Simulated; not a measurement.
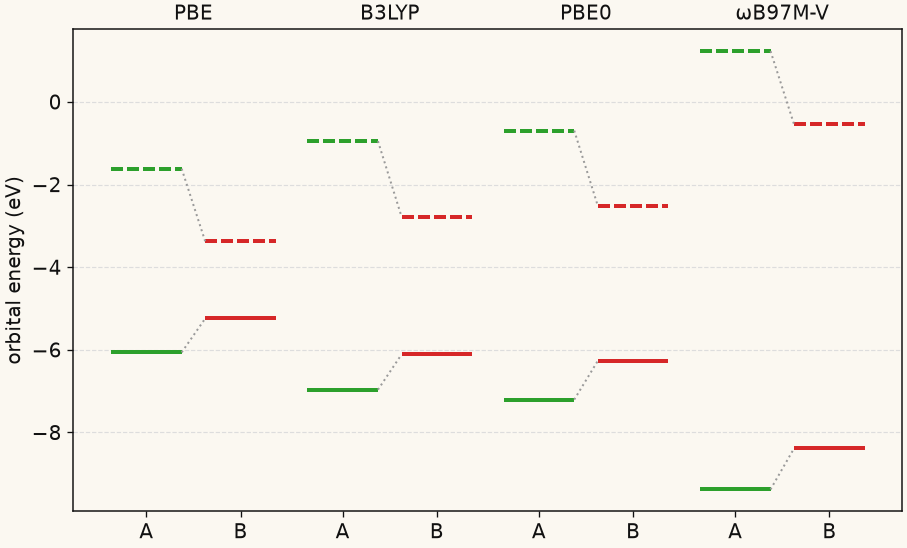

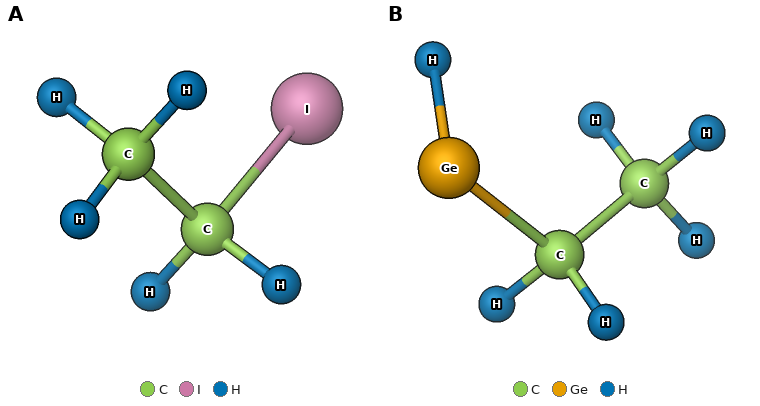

One change: A, C₂H₅I (SMILES CCI), becomes B, C₂H₆Ge (SMILES C[CH2][GeH]). I on C is replaced by GeH. HOMO (solid) and LUMO (dashed) computed in def2-TZVPP at PBE0-D4/def2-TZVP geometries, both minima by their frequencies, gas phase. Empty levels above zero depend strongly on the basis.

Question: What does the change do to HOMO and LUMO?

Answer: PBE: the HOMO rises by 0.82 eV, the LUMO falls by 1.76 eV, and the separation goes from 4.44 to 1.86 eV. B3LYP: the HOMO rises by 0.85 eV, the LUMO falls by 1.83 eV, and the separation goes from 6.02 to 3.34 eV. PBE0: the HOMO rises by 0.94 eV, the LUMO falls by 1.82 eV, and the separation goes from 6.51 to 3.75 eV. ωB97M-V: the HOMO rises by 0.99 eV, the LUMO falls by 1.77 eV, and the separation goes from 10.61 to 7.84 eV.

Question: Do the functionals agree on the effect?

Answer: They agree on the direction for both levels; the HOMO shift lies between 0.82 and 0.99 eV and the LUMO shift between −1.83 and −1.76 eV, while the separations themselves differ by up to 6.2 eV between functionals.

Caveats: core potentials past krypton; spin-orbit coupling is left out, and with I it can shift these values.
